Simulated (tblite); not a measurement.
**Energy and gradient calculation, with input and output: C2H7FOSi2**

- system: C2H7FOSi2, multiplicity 3
- method: GFN2-xTB, R-SCC (tblite 0.8.0)

The geometry is that of the parent species in another charge or spin state. The geometry comes from this level: PBE0-D4/def2-TZVP.

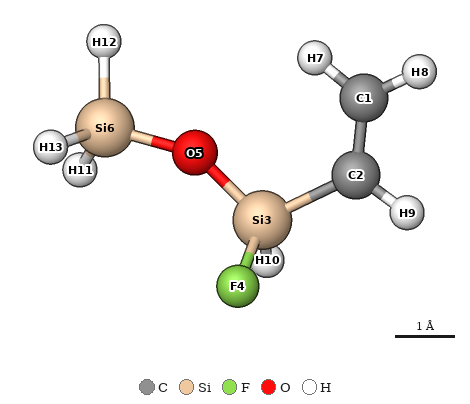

The input geometry (ball-and-stick view, seen at a tilt; atoms are numbered from 1 in the order of the input).

Input (calc.py)
```python
import json
import numpy as np
from ase import Atom, Atoms
from tblite.ase import TBLite
from ase.units import Debye

atoms = Atoms([
    Atom("C", (-1.927000, -1.027900, 0.888500)),
    Atom("C", (-1.641200, -1.052700, -0.410600)),
    Atom("Si", (-0.120200, -0.282200, -1.106100)),
    Atom("F", (-0.532100, 0.767400, -2.237300)),
    Atom("O", (0.663400, 0.494700, 0.080400)),
    Atom("Si", (2.004100, 1.297600, 0.571400)),
    Atom("H", (-1.274000, -0.535100, 1.602600)),
    Atom("H", (-2.821600, -1.492300, 1.293600)),
    Atom("H", (-2.328600, -1.561100, -1.084900)),
    Atom("H", (0.785900, -1.250200, -1.766100)),
    Atom("H", (3.206900, 0.745000, -0.104200)),
    Atom("H", (2.131500, 1.122200, 2.038600)),
    Atom("H", (1.873400, 2.739800, 0.248800)),
])
start = atoms.get_positions()

atoms.calc = TBLite(method="GFN2-xTB", multiplicity=3, accuracy=0.1, verbosity=0)
print(f"Potential energy: {atoms.get_potential_energy():.6f} eV")
print(f"Dipole: {np.linalg.norm(atoms.get_dipole_moment()) / Debye:.4f} D")
print("Charges:", np.round(atoms.get_charges(), 4))
print("Forces (eV/angstrom):")
for a, F in zip(atoms, atoms.get_forces()):
    print(f"{a.symbol:<2} {F[0]:11.6f} {F[1]:11.6f} {F[2]:11.6f}")
json.dump(dict(energy=atoms.get_potential_energy(), forces=atoms.get_forces().tolist(), dipole=atoms.get_dipole_moment().tolist(), charges=atoms.get_charges().tolist(),
               symbols=atoms.get_chemical_symbols(), start=start.tolist(), final=atoms.positions.tolist()), open("results.json", "w"))
```

Run on 1 thread of Intel Xeon @ 2.50GHz (Skylake/Cascade Lake), 189 GiB of memory available, shared host.

Launched with:
```bash
python calc.py
```

What the program printed
```
Potential energy: -546.035505 eV
Dipole: 1.6231 D
Charges: [-0.1432 -0.1163  0.5706 -0.2695 -0.4299  0.5236  0.0491  0.0702  0.0535
 -0.0223 -0.1012 -0.0932 -0.0915]
Forces (eV/angstrom):
C    -0.842028   -0.142083    5.233402
C     0.412324    0.100054   -4.379577
Si   -0.119391   -0.461089    0.387937
F     0.134508    0.408287   -0.644523
O     0.454249    0.090420   -0.209701
Si    0.218920    0.210297    0.153399
H    -0.200070   -0.382602   -0.012626
H     0.035078    0.382411   -0.110828
H     0.584961   -0.038372   -0.125449
H     0.032555    0.270315    0.002470
H    -0.394918    0.055412    0.108760
H    -0.218413   -0.087725   -0.404123
H    -0.097775   -0.405326    0.000859
```

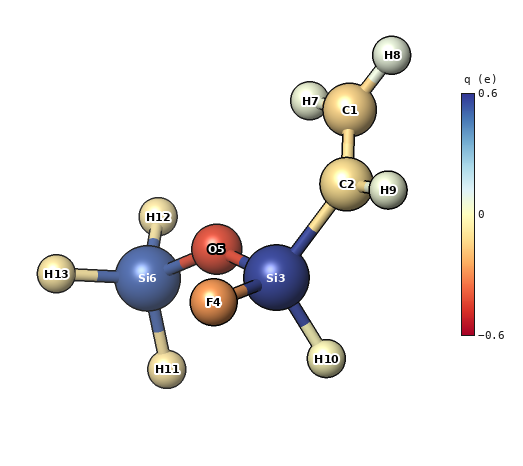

Mulliken charges, as the colour of each atom (ball-and-stick view, seen at a tilt; atoms are numbered from 1 in the order of the input). By element: C −0.14 to −0.12, Si +0.52 to +0.57, F −0.27, O −0.43 and H −0.10 to +0.07 e.

Key numbers

- outcome: converged
- total energy: −20.066435 hartree
- largest force: 5.303 eV/Å
- dipole moment: 1.62 D
- peak memory: 0.067 GiB

Notes

The record of the run, not the program, notes: no spin polarisation.

The tblite run behind this (13 atoms in its input) took 0.43 s (wall time) on one thread of Intel Xeon at 2.5 GHz (Skylake/Cascade Lake). The machine was shared with other jobs.
